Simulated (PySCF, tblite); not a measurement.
# C₅H₉OSe−: geometry, infrared bands and NMR shifts

What infrared bands and NMR shifts should C₅H₉OSe− (`COC[C@@H]1C[C@@H]1[Se-]`) show?

Programs: tblite 0.8.0 and PySCF 2.14.0, with density-fitted response routines of our own. Each step states its level of theory. These are calculated values for one molecule in the gas phase, unless marked as measured. Atoms are numbered from 0 throughout.

**1. The molecule as given**

16 atoms, charge -1, multiplicity 1; geometry from: force field or distance geometry start.

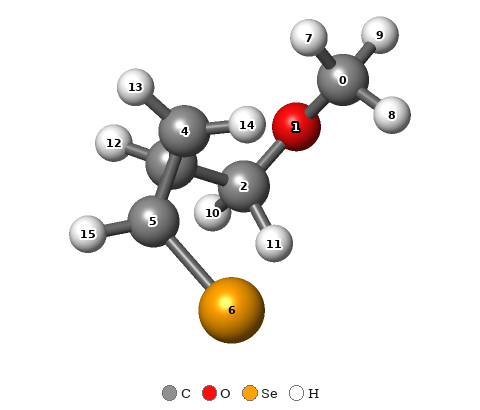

As it starts; carbon grey, oxygen red, selenium orange, hydrogen white, atoms numbered.

**2. Optimising the geometry with GFN2-xTB**

Job settings and geometry (Å):

```
{"job": {"kind": "relax", "xc": "GFN2-xTB", "basis": "xTB"}, "charge": -1, "multiplicity": 1}
C      2.144600    -0.120700    -0.279100
O      1.239900    -0.640400    -1.138800
C     -0.040400    -0.851800    -0.848900
C     -0.905600     0.317600    -0.457800
C     -0.647500     1.106200     0.788900
C     -1.831700     0.116100     0.703500
Se    -1.676100    -1.519600     1.713700
H      1.980500     0.929600     0.066400
H      2.377500    -0.763500     0.613000
H      3.124100    -0.058300    -0.825600
H     -0.543300    -1.265800    -1.800300
H     -0.230800    -1.667000    -0.087900
H     -1.388200     0.854000    -1.308500
H     -0.933800     2.167900     0.706600
H      0.168800     0.825700     1.435100
H     -2.845400     0.579000     0.708200
```

Launch:

```bash
OMP_NUM_THREADS=1 python probes_run.py task.json out
```

One launch serves the whole session: the jobs run in the order shown.

Standard output:

```text
step      E/eV     max force
  0    -618.38096    3.962
  1    -618.74091    0.738
  2    -618.80010    0.676
  3    -618.84914    0.561
  4    -618.89243    0.478
  5    -618.92671    0.468
  6    -618.95444    0.447
  7    -618.97800    0.368
  8    -618.99588    0.294
  9    -619.00873    0.273
 10    -619.02166    0.302
 11    -619.03512    0.339
 12    -619.04616    0.246
 13    -619.05359    0.174
 14    -619.05890    0.211
 15    -619.06354    0.204
 16    -619.06718    0.156
 17    -619.06965    0.111
 18    -619.07151    0.123
 19    -619.07325    0.140
 20    -619.07501    0.116
 21    -619.07672    0.098
 22    -619.07818    0.080
 23    -619.07932    0.085
 24    -619.08022    0.079
 25    -619.08105    0.078
 26    -619.08205    0.089
 27    -619.08336    0.108
 28    -619.08486    0.123
 29    -619.08634    0.094
 30    -619.08771    0.094
 31    -619.08903    0.096
 32    -619.09045    0.130
 33    -619.09196    0.124
 34    -619.09335    0.088
 35    -619.09458    0.097
 36    -619.09572    0.094
 37    -619.09676    0.079
 38    -619.09769    0.074
 39    -619.09855    0.097
 40    -619.09952    0.110
 41    -619.10080    0.108
 42    -619.10245    0.115
 43    -619.10438    0.128
 44    -619.10626    0.103
 45    -619.10782    0.109
 46    -619.10924    0.093
 47    -619.11086    0.115
 48    -619.11258    0.128
 49    -619.11403    0.101
 50    -619.11507    0.076
 51    -619.11584    0.061
 52    -619.11648    0.064
 53    -619.11709    0.066
 54    -619.11766    0.074
 55    -619.11830    0.074
 56    -619.11928    0.087
 57    -619.12025    0.088
 58    -619.12116    0.069
 59    -619.12180    0.067
 60    -619.12229    0.051
 61    -619.12277    0.064
 62    -619.12324    0.055
 63    -619.12370    0.070
 64    -619.12414    0.072
 65    -619.12465    0.053
 66    -619.12511    0.046
 67    -619.12543    0.036
 68    -619.12569    0.045
 69    -619.12598    0.050
 70    -619.12629    0.051
 71    -619.12657    0.039
 72    -619.12683    0.048
 73    -619.12711    0.046
 74    -619.12737    0.052
 75    -619.12756    0.036
 76    -619.12767    0.032
 77    -619.12777    0.034
 78    -619.12791    0.036
 79    -619.12806    0.040
 80    -619.12817    0.024
 81    -619.12825    0.024
 82    -619.12832    0.023
 83    -619.12842    0.034
 84    -619.12851    0.030
 85    -619.12857    0.015
 86    -619.12860    0.013
 87    -619.12862    0.013
 88    -619.12865    0.016
 89    -619.12867    0.011
 90    -619.12869    0.007
```

Along the way: (not every step is listed)

```tsv
step	energy from step 0 (eV)	largest force (eV/Å)
0	0.0000	3.9615
1	-0.3600	0.7384
2	-0.4191	0.6758
3	-0.4682	0.5608
4	-0.5115	0.4777
5	-0.5457	0.4683
6	-0.5735	0.4468
7	-0.5970	0.3685
8	-0.6149	0.2937
15	-0.6826	0.2043
22	-0.6972	0.0801
29	-0.7054	0.0945
36	-0.7148	0.0941
43	-0.7234	0.1280
50	-0.7341	0.0755
57	-0.7393	0.0878
64	-0.7432	0.0716
71	-0.7456	0.0385
78	-0.7470	0.0358
85	-0.7476	0.0146
86	-0.7476	0.0134
87	-0.7477	0.0132
88	-0.7477	0.0159
89	-0.7477	0.0109
90	-0.7477	0.0075
```

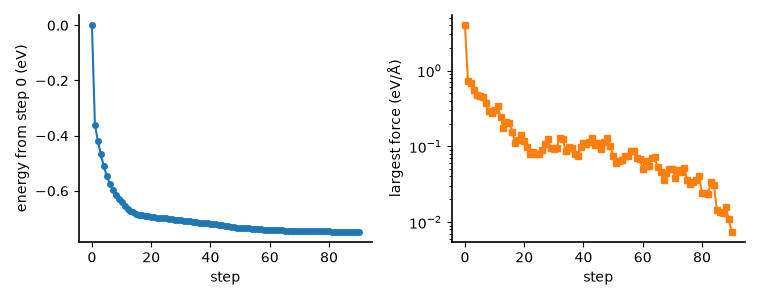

Energy and force, step by step.

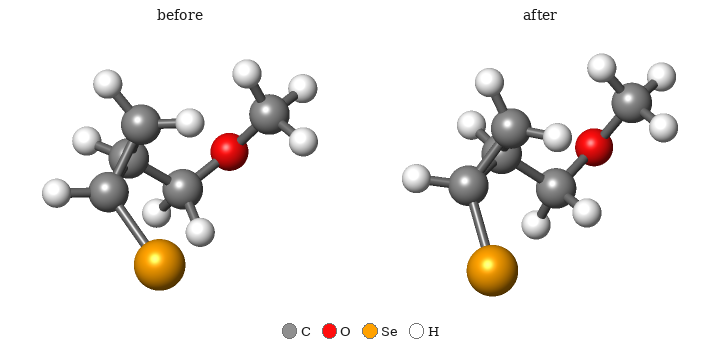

Before and after, at one scale.

Close pairs (by a distance rule), those that changed most:

```tsv
bond	before (Å)	after (Å)	change (Å)
O1–C2	1.330	1.423	+0.093
C2–H10	1.153	1.094	-0.059
C4–C5	1.546	1.493	-0.053
C0–O1	1.352	1.401	+0.049
C2–H11	1.131	1.096	-0.035
C0–H9	1.123	1.091	-0.032
C5–H15	1.114	1.084	-0.030
C3–H12	1.115	1.088	-0.027
```

The next job starts from the end point, and lists it.

**3. Infrared spectrum with GFN2-xTB**

Job settings and geometry (Å):

```
{"job": {"kind": "ir", "xc": "GFN2-xTB", "basis": "xTB"}, "charge": -1, "multiplicity": 1}
C      2.170609    -0.002988    -0.530813
O      1.240404    -0.665995    -1.341147
C      0.015209    -0.946784    -0.675128
C     -0.809858     0.277898    -0.366942
C     -0.698115     0.955949     0.970285
C     -1.933660     0.195879     0.618298
Se    -2.380345    -1.444097     1.517266
H      1.823947     0.997443    -0.245222
H      2.376239    -0.573350     0.385330
H      3.088665     0.086739    -1.113522
H     -0.533926    -1.599211    -1.359837
H      0.205359    -1.500338     0.252076
H     -0.965262     0.914882    -1.235491
H     -0.739235     2.038270     1.017382
H     -0.038300     0.509528     1.700508
H     -2.829328     0.765119     0.395548
```

Standard output:

```text
mode    cm-1     km/mol
  1      55.1      3.79
  2     107.0      0.60
  3     119.5      5.61
  4     194.3      0.66
  5     258.3      1.90
  6     294.6      6.81
  7     352.9      3.08
  8     427.8      0.35
  9     507.5     10.98
 10     570.0      4.20
 11     842.4      4.22
 12     871.6      0.79
 13     910.4      1.74
 14     950.4     33.75
 15     982.0     13.78
 16    1036.2     13.56
 17    1052.6      6.64
 18    1067.6     10.26
 19    1090.0     10.23
 20    1099.1     84.35
 21    1133.8     12.21
 22    1139.7      5.76
 23    1172.6      4.21
 24    1214.5     52.59
 25    1254.6     29.84
 26    1263.2     43.89
 27    1325.3     12.13
 28    1395.2     10.23
 29    1405.3      1.46
 30    1456.1      5.45
 31    1467.0      3.45
 32    1475.8      1.12
 33    1502.1      3.54
 34    2880.2     59.12
 35    2913.8     28.86
 36    2916.2     41.37
 37    2958.8     38.95
 38    2977.3     60.88
 39    2989.0     67.16
 40    2995.5     66.57
 41    3021.7    124.27
 42    3077.6     36.04
```

The strongest bands and the atoms that carry them (share of the mass-weighted mode):

```tsv
cm⁻¹	km/mol	atoms
1099	84.3	O1 41 %, C0 23 %, C2 12 %
1214	52.6	H15 42 %, H12 31 %
1263	43.9	H10 27 %, H11 17 %, H12 14 %, C5 12 %
2880	59.1	H8 77 %, H7 15 %
2977	60.9	H12 84 %
2989	67.2	H9 93 %
2996	66.6	H15 80 %
3022	124.3	H13 85 %
```

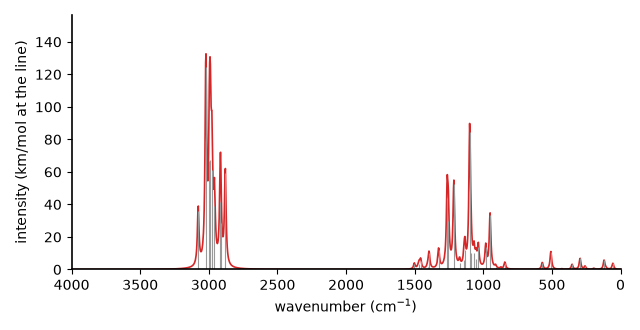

The infrared spectrum from these modes, unscaled. Lines are broadened to a width of 14 cm⁻¹ (Lorentzian).

**4. Shielding tensors: PBE0/pcSseg-1**

Settings changed since step 3:

```diff
@@ -1,2 +1,2 @@
-{"job": {"kind": "ir", "xc": "GFN2-xTB", "basis": "xTB"}, "charge": -1, "multiplicity": 1}
+{"job": {"kind": "nmr", "xc": "PBE0", "basis": "pcSseg-1"}, "charge": -1, "multiplicity": 1}
 C      2.170609    -0.002988    -0.530813
```

Level: GIAO PBE0/pcSseg-1 NMR shielding, non-relativistic, gas phase.

Standard output:

```text
coarse grid: 60664 points
cycle   1  E = -2671.7187846961  dE = -1.301e-01  |g| = 8.370e-01  |ddm| = 3.642e+00
cycle   2  E = -2671.7091603564  dE =  9.624e-03  |g| = 7.645e-01  |ddm| = 1.863e+00
cycle   3  E = -2671.8116216608  dE = -1.025e-01  |g| = 2.530e-01  |ddm| = 9.962e-01
cycle   4  E = -2671.8215898772  dE = -9.968e-03  |g| = 3.555e-02  |ddm| = 2.217e-01
cycle   5  E = -2671.8218690752  dE = -2.792e-04  |g| = 1.708e-02  |ddm| = 6.841e-02
cycle   6  E = -2671.8219150244  dE = -4.595e-05  |g| = 3.039e-03  |ddm| = 1.715e-02
cycle   7  E = -2671.8219173702  dE = -2.346e-06  |g| = 1.571e-03  |ddm| = 7.414e-03
final grid: 128672 points
cycle   8  E = -2671.8218870573  dE =  6.256e-07  |g| = 2.377e-03  |ddm| = 4.919e-03
cycle   9  E = -2671.8218850701  dE =  1.987e-06  |g| = 3.709e-03  |ddm| = 7.206e-03
cycle  10  E = -2671.8218883007  dE = -3.231e-06  |g| = 2.065e-04  |ddm| = 4.413e-03
cycle  11  E = -2671.8218883073  dE = -6.592e-09  |g| = 1.810e-05  |ddm| = 1.845e-04
cycle  12  E = -2671.8218883074  dE = -4.138e-11  |g| = 8.259e-06  |ddm| = 2.177e-05
converged SCF energy = -2671.8218883074

GIAO shielding tensors (ppm)
atom      isotropic    diamagn.    paramagn.     s11        s22        s33       span
  0 C      128.324     244.438    -116.114     95.898    110.059    179.015     83.117
  1 O      313.365     394.747     -81.382    275.367    307.115    357.613     82.246
  2 C      103.599     242.654    -139.055     68.082     88.011    154.705     86.622
  3 C      169.245     248.079     -78.834    135.867    157.176    214.691     78.824
  4 C      163.264     248.722     -85.458    124.645    159.487    205.659     81.014
  5 C      170.602     249.701     -79.099    131.425    163.636    216.746     85.321
  6 Se    1941.398    3000.768   -1059.370   1297.500   1729.461   2797.232   1499.732
  7 H       27.640      30.794      -3.154     22.797     27.974     32.150      9.353
  8 H       28.850      29.628      -0.778     25.559     26.811     34.180      8.621
  9 H       28.511      28.782      -0.271     24.304     26.404     34.826     10.522
 10 H       27.372      29.361      -1.989     21.526     30.056     30.534      9.008
 11 H       27.355      29.233      -1.878     19.484     28.445     34.135     14.650
 12 H       31.662      32.452      -0.790     25.247     29.002     40.736     15.489
 13 H       31.070      31.601      -0.530     25.343     27.550     40.318     14.975
 14 H       32.289      31.022       1.267     27.932     31.066     37.870      9.937
 15 H       29.461      32.028      -2.567     19.028     28.166     41.189     22.161
```

It took 31 s on 1 thread of Arm Neoverse V1, shared host; peak memory 0.88 GiB.

The references, computed at this level on geometries of the same kind, shield at (ppm): 1H TMS 31.72, 13C TMS 186.9, 17O H2O 336.1, 77Se Me2Se 1758. Their shielding less the atom's gives the shift. The references are single molecules in the gas phase, so shifts against H2O, NH3, PH3, H3PO4 or CFCl3 are not on the usual liquid scales and can be off by tens of ppm. Atoms listed in one row are averaged.

```tsv
atoms	environment	σ (ppm)	δ (ppm)
C2	sp3 CH2 bonded to O	103.6	83.3
C0	methyl carbon bonded to O	128.3	58.6
C4	three-membered-ring carbon	163.3	23.7
C3	three-membered-ring carbon	169.2	17.7
C5	three-membered-ring carbon	170.6	16.3
H11	hydrogen on an sp3 CH2 bonded to O	27.35	4.36
H10	hydrogen on an sp3 CH2 bonded to O	27.37	4.34
H7, H8, H9	hydrogen on a methyl carbon bonded to O	28.33	3.38
H15	hydrogen on a three-membered-ring carbon	29.46	2.26
H13	hydrogen on a three-membered-ring carbon	31.07	0.65
H12	hydrogen on a three-membered-ring carbon	31.66	0.05
H14	hydrogen on a three-membered-ring carbon	32.29	-0.57
O1	ether oxygen	313.4	22.7
Se6	selenium bonded to C	1941	-183
```

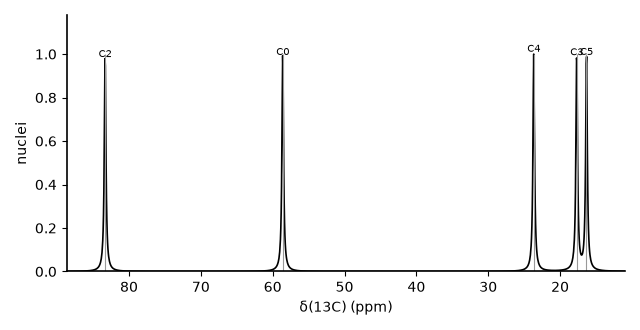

13C lines at the computed shifts, without couplings. Lines are broadened to a width of 0.27 ppm (Lorentzian).

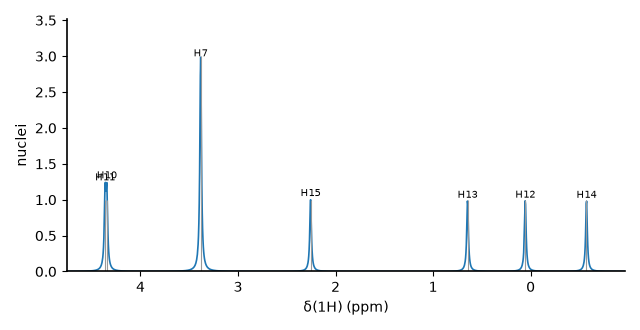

1H lines at the computed shifts, without couplings. Lines are broadened to a width of 0.02 ppm (Lorentzian).

The run also stored atomic charges by several schemes (e):

```tsv
atoms	Mulliken	IAO	Hirshfeld	ESP fit
C0	-0.01	-0.19	-0.06	-0.01
O1	-0.54	-0.41	-0.17	-0.40
C2	0.17	-0.05	-0.01	0.02
C3	-0.30	-0.17	-0.07	0.08
C4	-0.13	-0.31	-0.13	-0.08
C5	-0.26	-0.23	-0.10	-0.42
Se6	-0.68	-0.74	-0.63	-0.77
```

IAO charges:

C0 -0.19; O1 -0.41; C2 -0.05; C3 -0.17; C4 -0.31; C5 -0.23; Se6 -0.74; H7 0.12; H8 0.11; H9 0.13; H10 0.14; H11 0.13; H12 0.11; H13 0.11; H14 0.13; H15 0.12

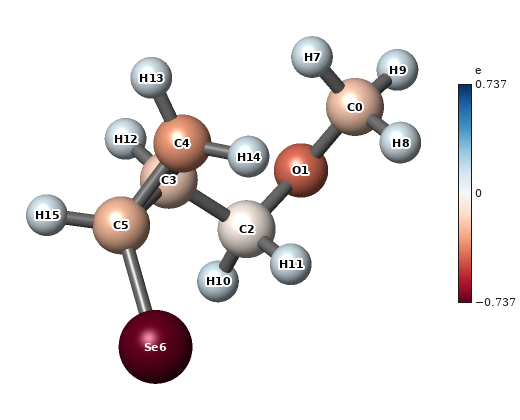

IAO charges, as colours on the atoms.

Mayer bond orders: C0–O1 0.96, O1–C2 0.89, C2–C3 1.02, C3–C4 0.94, C4–C5 0.91, C5–Se6 1.08, C5–C3 0.88.

Ring of atoms C3, C4, C5: NICS(0) -43.1, NICS(1) -8.4, NICS(1)zz -21.0 ppm (means of both faces).

The two faces differ (NICS(1)zz -24.0 and -18.1 ppm).

In rings of three or four atoms NICS is ruled by the nearby σ bonds, so it says little on aromaticity.

**5. Summary of results**

| quantity | value |
| --- | --- |
| strongest single infrared mode (GFN2-xTB) | 3022 cm⁻¹, 124 km/mol |
| zero-point energy (GFN2-xTB) | 81.1 kcal/mol |
| 13C shifts against TMS (PBE0/pcSseg-1) | 83.3, 58.6, 23.7, 17.7, 16.3 ppm |
| 1H shifts against TMS (PBE0/pcSseg-1, means over atoms taken as alike) | 4.36, 4.34, 3.38, 2.26, 0.65, 0.05, -0.57 ppm |
| 17O shifts against H2O (PBE0/pcSseg-1) | 22.7 ppm |
| 77Se shifts against Me2Se (PBE0/pcSseg-1) | -183 ppm |

**Reading.** The optimisation took 90 steps and gained 0.748 eV; among the close pairs (by a distance rule), O1–C2 changed most, from 1.330 to 1.423 Å. No mode is imaginary among the 42: a minimum at this level. The strongest single mode, at 3022 cm⁻¹, moves mainly H13. Unscaled tight-binding wavenumbers are off by several per cent, some by more. Its intensities can rank the bands wrongly. The most deshielded carbon is C2 (sp3 CH2 bonded to O), at 83.3 ppm: deshielded by the electronegative neighbour. At PBE0/pcSseg-1: Shielding is most anisotropic at Se6 (span 1500 ppm, paramagnetic term -1059 ppm). Spin-orbit coupling is left out, which matters for shieldings and couplings at and beside the heavy atoms. At PBE0/pcSseg-1 the HOMO lies above zero (+0.43 eV), as often for anions in the gas phase: self-interaction error lifts it, or the electron is held by the finite basis alone; counter-ions and solvent are missing.
